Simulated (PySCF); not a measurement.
## Electronic structure of C5H10BFSi (SMILES CC=C=CC[SiH2]BF) in real space

Input file:

```
{"job": {"kind": "nmr", "xc": "PBE0", "basis": "pcSseg-1"}, "charge": 0, "multiplicity": 1}
C      2.160811     1.730890    -0.281370
C      2.044601     0.773534     0.868457
C      0.923178     0.272706     1.287292
C     -0.204033    -0.242925     1.673817
C     -0.788000    -1.505423     1.120633
Si    -2.165263    -1.104192    -0.164898
B     -1.353669    -0.164999    -1.700990
F     -1.475642     1.141117    -1.818046
H      2.828567     1.324244    -1.041181
H      2.580190     2.677033     0.061075
H      1.188321     1.918738    -0.729949
H      2.974616     0.522133     1.365461
H     -0.799479     0.263346     2.423864
H     -1.205842    -2.100004     1.932374
H     -0.006154    -2.096811     0.642611
H     -3.200112    -0.348661     0.562814
H     -2.791567    -2.395835    -0.501367
H     -0.719285    -0.658572    -2.565574
```

Command:

```sh
OMP_NUM_THREADS=1 python probes_run.py task.json out
```

Geometry: GFN2-xTB.

All numbers below come from PBE0/pcSseg-1, SCF density, gas phase, non-relativistic (PySCF).

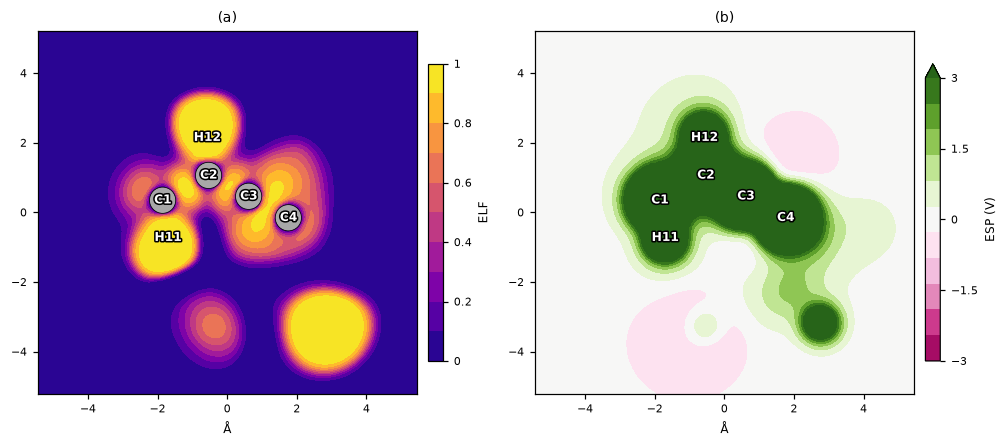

Figure 1. (a) ELF; (b) molecular electrostatic potential on the plane of atoms C3, C2 and H12. Grey discs cover the atomic cores in the ELF map.

> What does the map show?

- Atoms in the plane: C and H.
- C–C (1.30 Å): the ELF peaks at about 0.90 between the atoms: a short, multiple covalent bond.
- C–H (1.09 Å): the ELF climbs to about 1 towards the hydrogen, as it does in any bond to H: an ordinary covalent bond to hydrogen.
- C–C (1.50 Å): the ELF peaks at about 0.95 between the atoms; localised, covalent bonding.
- In this plane, outside the dense part of the molecule, the potential is most negative (−0.8 V) near C4.

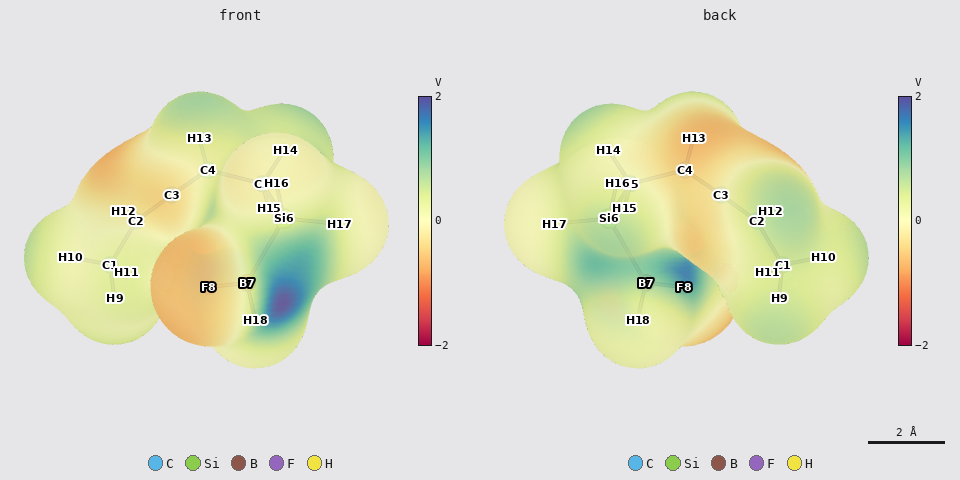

Figure 2. The molecular electrostatic potential painted on the density surface at 0.002 e/bohr³, seen from the front and from behind; red is negative and blue positive.

> Which sites attract a positive test charge, and which a negative one?

A positive charge is drawn to the negative regions and a negative charge to the positive ones. The most negative region (about −0.7 V, or −16 kcal/mol for a unit charge) lies over C2, C3, C4 and F8, the most positive (about +1.8 V, or +42 kcal/mol for a unit charge) over B7.

> What dipole moment does the calculation give?

Its dipole moment is 0.75 D.

Time and hardware: the PBE0/pcSseg-1 NMR shielding run behind this (18 atoms in its input) took 38 s of wall time on one thread of Arm Neoverse V2, with a peak memory of 0.85 GiB. The host was shared with other jobs, which can slow a run.
